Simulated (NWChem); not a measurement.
# the pair CH2FN···SiNH2Cl, step by step

Aim: a single-point energy (singlet CH4ClFN2Si, M06-2X-D3(0)/3-21G), then a single-point energy (singlet CH2FN, M06-2X-D3(0)/3-21G), then a single-point energy (singlet SiNH2Cl, M06-2X-D3(0)/3-21G), then the energy (singlet CH2FN, M06-2X-D3(0)/3-21G), then the energy (singlet SiNH2Cl, M06-2X-D3(0)/3-21G) of CH4ClFN2Si and its partners. 

The calculation is run with NWChem 7.3.0.

## 1. The system as given

The species is CH4ClFN2Si (10 atoms), meant as a singlet with charge 0. The two molecules were placed rigidly side by side, at 0.8 times their contact distance; the pair isn't optimised.

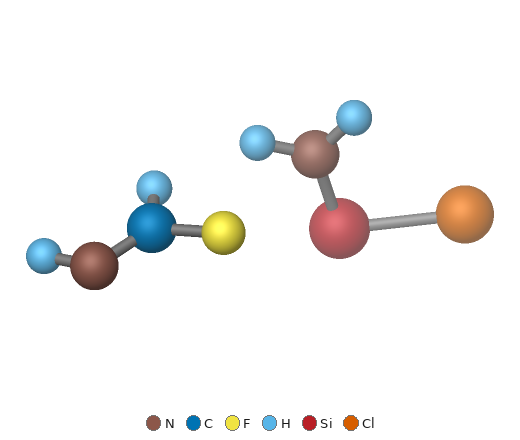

Viewed from a chosen angle; nitrogen brown, carbon blue, fluorine yellow, hydrogen blue, silicon red, chlorine orange.

## 2. The energy at M06-2X-D3(0)/3-21G (run 1)

The input, a.nw:

```
start a
title "CH4ClFN2Si energy"
memory stack 880 mb heap 220 mb global 1100 mb

geometry noautosym nocenter noautoz
 N    -0.729880   -0.439680   -0.431520
 C     0.286520   -0.019780    0.145580
 F     1.232420   -0.870080    0.529080
 H    -1.353880    0.328820   -0.659020
 H     0.564820    1.000720    0.415880
 N     3.288940    1.132180    1.185150
 Si    4.112130    1.436110   -0.271530
 Cl    6.052600    0.934510    0.369730
 H     2.291980    1.269710    1.257910
 H     3.706270    0.808410    2.045580
end

basis spherical bse
 * library 3-21G
end

dft
 xc m06-2x
 disp vdw 3
 grid fine
 convergence energy 1e-08
 iterations 100
 mulliken
 print low
end

task dft energy
```

Run with:

```console
nwchem a.nw > a.out
```

Standard output:

```text
[...]
 d= 0,ls=0.0,diis     1   -994.1461313040 -1.31D+03  1.91D-02  1.00D+00     0.9
[...]
 d= 0,ls=0.0,diis    11   -994.2850331418 -1.65D-09  2.99D-07  8.23D-10     8.7
         Total DFT energy =     -994.285033141816
      One electron energy =    -1992.580133587346
           Coulomb energy =      766.572674424797
    Exchange-Corr. energy =      -80.064143956028
 Nuclear repulsion energy =      311.786756352628
    Dispersion correction =       -0.000186375867
[...]
      Total Density - Mulliken Population Analysis
     ---------------------------------------------
    Atom       Charge   Shell Charges
 -----------   ------   -------------------------------------------------------
    1 N    7     7.55   1.99  0.41  1.80  1.40  1.96
    2 C    6     5.63   1.98  0.44  1.60  0.64  0.97
    3 F    9     9.28   1.98  0.45  2.45  1.54  2.85
    4 H    1     0.71   0.46  0.25
    5 H    1     0.83   0.49  0.34
    6 N    7     7.95   1.99  0.38  1.85  1.30  2.45
    7 Si  14    13.26   2.00  1.98  5.85  0.89  1.16  0.92  0.46
    8 Cl  17    17.47   2.00  1.96  5.90  1.14  3.06  0.92  2.50
    9 H    1     0.67   0.44  0.23
   10 H    1     0.66   0.43  0.22
[...]
```

Run time: 9.3 s. Hardware: 1 thread of Intel Xeon 6975P-C (Granite Rapids), shared host; peak memory 0.12 GiB.

## 3. CH2FN: a single-point energy at M06-2X-D3(0)/3-21G (run 2)

The input, job.nw:

```
start job
title "CH2FN M06-2X"
memory total 2200 mb

geometry units angstroms noautosym nocenter noautoz
N       -0.729880      -0.439680      -0.431520
C        0.286520      -0.019780       0.145580
F        1.232420      -0.870080       0.529080
H       -1.353880       0.328820      -0.659020
H        0.564820       1.000720       0.415880
end

basis spherical bse
* library 3-21G
end

dft
xc m06-2x
disp vdw 3
grid fine
convergence energy 1e-08
maxiter 100
mulliken
noprint "final vectors analysis"
end

task dft energy
```

Run with:

```console
nwchem job.nw > job.out
```

Standard output:

```text
[...]
          Wavefunction type:  closed shell.
          No. of atoms     :     5
          No. of electrons :    24
[...]
          Charge           :     0
          Spin multiplicity:     1
[...]
          AO basis - number of functions:    31
[...]
              XC Information
              --------------
                       M06-2X Method XC Functional
                     Hartree-Fock (Exact) Exchange  0.540
                        M06-2X Exchange Functional  1.000
                      M06-2X Correlation Potential  1.000
[...]
 d= 0,ls=0.0,diis     1   -192.6216621422 -2.61D+02  3.32D-02  7.12D-01     0.2
[...]
 d= 0,ls=0.0,diis    10   -192.7183398167 -3.15D-09  1.77D-06  2.43D-09     1.7
         Total DFT energy =     -192.718339816729
      One electron energy =     -400.042437400917
           Coulomb energy =      162.133623149478
    Exchange-Corr. energy =      -23.367093213266
 Nuclear repulsion energy =       68.557573956557
    Dispersion correction =       -0.000006308580
[...]
      Total Density - Mulliken Population Analysis
     ---------------------------------------------
    Atom       Charge   Shell Charges
 -----------   ------   -------------------------------------------------------
    1 N    7     7.56   1.99  0.40  1.80  1.39  1.97
    2 C    6     5.63   1.98  0.44  1.60  0.65  0.96
    3 F    9     9.29   1.98  0.45  2.45  1.54  2.86
    4 H    1     0.71   0.46  0.25
    5 H    1     0.81   0.48  0.32
[...]
```

Wall time 2.2 s (1 thread of Intel Xeon 6975P-C (Granite Rapids), shared host); peak memory 0.11 GiB.

## 4. SiNH2Cl: the energy at M06-2X-D3(0)/3-21G (run 3)

The input, geom.nw:

```
echo
start geom
memory 2200 mb
charge 0

geometry units bohr noautosym nocenter noautoz
   N   6.21519584  2.13951012  2.23960892
   Si  7.77079949  2.71385458 -0.51311733
   Cl 11.43775634  1.76596796  0.69868844
   H   4.33121448  2.39940416  2.37710539
   H   7.00383524  1.52767350  3.86558597
end

basis spherical bse
   N library 3-21G
   Si library 3-21G
   Cl library 3-21G
   H library 3-21G
end

dft
   xc m06-2x
   disp vdw 3
   grid fine
   convergence energy 1e-08
   maxiter 100
   mulliken
   print low
end

task dft energy
```

Run with:

```console
nwchem geom.nw > geom.out
```

Standard output:

```text
[...]
 d= 0,ls=0.0,diis     1   -801.5303224929 -9.33D+02  1.85D-02  2.59D-01     0.4
[...]
 d= 0,ls=0.0,diis     8   -801.5666317772 -2.44D-09  1.39D-06  4.77D-09     2.3
         Total DFT energy =     -801.566631777198
      One electron energy =    -1369.393198175310
           Coulomb energy =      493.137797947636
    Exchange-Corr. energy =      -56.701685167762
 Nuclear repulsion energy =      131.390465483504
    Dispersion correction =       -0.000011865266
[...]
      Total Density - Mulliken Population Analysis
     ---------------------------------------------
    Atom       Charge   Shell Charges
 -----------   ------   -------------------------------------------------------
    1 N    7     7.95   1.99  0.38  1.85  1.29  2.45
    2 Si  14    13.25   2.00  1.98  5.85  0.89  1.16  0.92  0.45
    3 Cl  17    17.48   2.00  1.96  5.90  1.14  3.06  0.92  2.50
    4 H    1     0.66   0.44  0.22
    5 H    1     0.66   0.43  0.22
[...]
```

Wall time 2.9 s (1 thread of Intel Xeon 6975P-C (Granite Rapids), shared host); peak memory 0.12 GiB.

## 5. CH2FN among ghost functions: the energy at M06-2X-D3(0)/3-21G (with ghost functions) (run 4)

The input, run.nw:

```
start run
title "CH2FN"
memory stack 880 mb heap 220 mb global 1100 mb
geometry units angstroms noautosym nocenter noautoz
  N     -0.729880    -0.439680    -0.431520
  C      0.286520    -0.019780     0.145580
  F      1.232420    -0.870080     0.529080
  H     -1.353880     0.328820    -0.659020
  H      0.564820     1.000720     0.415880
  bqN      3.288940     1.132180     1.185150
  bqSi     4.112130     1.436110    -0.271530
  bqCl     6.052600     0.934510     0.369730
  bqH      2.291980     1.269710     1.257910
  bqH      3.706270     0.808410     2.045580
end
basis spherical bse
  N library 3-21G
  C library 3-21G
  F library 3-21G
  H library 3-21G
  bqN library N 3-21G
  bqSi library Si 3-21G
  bqCl library Cl 3-21G
  bqH library H 3-21G
end
dft
  xc m06-2x
  disp vdw 3
  grid fine
  convergence energy 1e-08
  maxiter 100
  mulliken
  noprint "final vectors analysis"
end
task dft energy
```

Run with:

```console
nwchem run.nw > run.out
```

Standard output:

```text
[...]
          Wavefunction type:  closed shell.
          No. of atoms     :    10
          No. of electrons :    24
[...]
          Charge           :     0
          Spin multiplicity:     1
[...]
          AO basis - number of functions:    70
[...]
              XC Information
              --------------
                       M06-2X Method XC Functional
                     Hartree-Fock (Exact) Exchange  0.540
                        M06-2X Exchange Functional  1.000
                      M06-2X Correlation Potential  1.000
[...]
 d= 0,ls=0.0,diis     1   -192.6244727353 -2.61D+02  1.47D-02  7.12D-01     0.8
[...]
 d= 0,ls=0.0,diis    10   -192.7214004583 -3.28D-09  8.04D-07  2.74D-09     7.2
         Total DFT energy =     -192.721400458267
      One electron energy =     -399.997972078057
           Coulomb energy =      162.080141607202
    Exchange-Corr. energy =      -23.361137635389
 Nuclear repulsion energy =       68.557573956557
    Dispersion correction =       -0.000006308580
[...]
      Total Density - Mulliken Population Analysis
     ---------------------------------------------
    Atom       Charge   Shell Charges
 -----------   ------   -------------------------------------------------------
    1 N    7     7.56   1.99  0.40  1.80  1.39  1.97
    2 C    6     5.63   1.98  0.44  1.60  0.66  0.96
    3 F    9     9.29   1.98  0.45  2.45  1.54  2.85
    4 H    1     0.71   0.46  0.25
    5 H    1     0.80   0.48  0.32
    6 X    0    -0.00   0.00  0.00 -0.00 -0.00  0.00
    7 X    0     0.01  -0.00 -0.00 -0.00 -0.00 -0.00  0.00  0.01
    8 X    0    -0.00   0.00  0.00 -0.00  0.00 -0.00 -0.00 -0.00
    9 X    0     0.01  -0.00  0.01
   10 X    0    -0.00  -0.00 -0.00
[...]
```

Run time: 7.8 s. Hardware: 1 thread of Intel Xeon 6975P-C (Granite Rapids), shared host; peak memory 0.12 GiB.

## 6. SiNH2Cl among ghost functions: the energy at M06-2X-D3(0)/3-21G (with ghost functions) (run 5)

The input, clh2nsi.nw:

```
start clh2nsi
title "ClH2NSi"
memory 2200 mb
geometry noautosym nocenter noautoz
  N      3.288940     1.132180     1.185150
  Si     4.112130     1.436110    -0.271530
  Cl     6.052600     0.934510     0.369730
  H      2.291980     1.269710     1.257910
  H      3.706270     0.808410     2.045580
  bqN     -0.729880    -0.439680    -0.431520
  bqC      0.286520    -0.019780     0.145580
  bqF      1.232420    -0.870080     0.529080
  bqH     -1.353880     0.328820    -0.659020
  bqH      0.564820     1.000720     0.415880
end
basis spherical bse
  N library 3-21G
  Si library 3-21G
  Cl library 3-21G
  H library 3-21G
  bqN library N 3-21G
  bqC library C 3-21G
  bqF library F 3-21G
  bqH library H 3-21G
end
dft
  xc m06-2x
  disp vdw 3
  grid fine
  convergence energy 1e-08
  iterations 100
  mulliken
  print low
end
task dft
```

Run with:

```console
nwchem clh2nsi.nw > clh2nsi.out
```

Standard output:

```text
[...]
 d= 0,ls=0.0,diis     1   -801.5319559713 -9.33D+02  1.03D-02  2.59D-01     0.9
[...]
 d= 0,ls=0.0,diis     8   -801.5681299805 -2.52D-09  7.78D-07  4.55D-09     6.2
         Total DFT energy =     -801.568129980544
      One electron energy =    -1369.373048828782
           Coulomb energy =      493.114405427743
    Exchange-Corr. energy =      -56.699949571975
 Nuclear repulsion energy =      131.390474857730
    Dispersion correction =       -0.000011865260
[...]
      Total Density - Mulliken Population Analysis
     ---------------------------------------------
    Atom       Charge   Shell Charges
 -----------   ------   -------------------------------------------------------
    1 N    7     7.96   1.99  0.38  1.85  1.30  2.46
    2 Si  14    13.25   2.00  1.98  5.85  0.89  1.16  0.92  0.45
    3 Cl  17    17.48   2.00  1.96  5.90  1.14  3.06  0.92  2.50
    4 H    1     0.64   0.44  0.20
    5 H    1     0.66   0.43  0.22
    6 X    0     0.00  -0.00 -0.00 -0.00  0.00  0.00
    7 X    0     0.00  -0.00 -0.00 -0.00 -0.00  0.00
    8 X    0     0.00  -0.00 -0.00 -0.00 -0.00  0.00
    9 X    0     0.00  -0.00  0.00
   10 X    0     0.01  -0.00  0.01
[...]
```

Wall time 6.9 s (1 thread of Intel Xeon 6975P-C (Granite Rapids), shared host); peak memory 0.12 GiB.

## 7. What came out

| quantity | value |
| --- | --- |
| run 1, M06-2X-D3(0)/3-21G: total energy | -994.28503 Eh |
| run 1, M06-2X-D3(0)/3-21G: dispersion energy | -0.49 kJ/mol |
| CH2FN: total energy | -192.71834 Eh |
| CH2FN: dipole moment | 3.11 D |
| CH2FN: dispersion energy | -0.02 kJ/mol |
| SiNH2Cl: total energy | -801.56663 Eh |
| SiNH2Cl: dispersion energy | -0.03 kJ/mol |
| CH2FN among ghost functions: total energy | -192.72140 Eh |
| CH2FN among ghost functions: dipole moment | 3.08 D |
| CH2FN among ghost functions: dispersion energy | -0.02 kJ/mol |
| SiNH2Cl among ghost functions: total energy | -801.56813 Eh |
| SiNH2Cl among ghost functions: dispersion energy | -0.03 kJ/mol |
| interaction energy of the rigid parts CH2FN and SiNH2Cl (parts in their own basis; closest atoms 1.94 Å apart) | -0.002 eV |
| interaction energy of the rigid parts CH2FN and SiNH2Cl (parts in the whole basis, counterpoise; closest atoms 1.94 Å apart) | 0.122 eV |

**Reading.** The interaction energy of the rigid parts CH2FN and SiNH2Cl (parts in their own basis; closest atoms 1.94 Å apart) is −0.00 eV (−0.2 kJ/mol). Without counterpoise this holds the superposition error of the basis. The interaction energy of the rigid parts CH2FN and SiNH2Cl (parts in the whole basis, counterpoise; closest atoms 1.94 Å apart) is 0.12 eV (11.8 kJ/mol): the parts repel at this shape. The basis-set superposition error is 12.0 kJ/mol. It is larger than the uncorrected attraction, which is thus an artefact of the basis. Mulliken charges (CH2FN) run from -0.56 on N1 to +0.37 on C2. Mulliken charges (SiNH2Cl) run from -0.95 on N1 to +0.75 on Si2; they depend strongly on the basis.
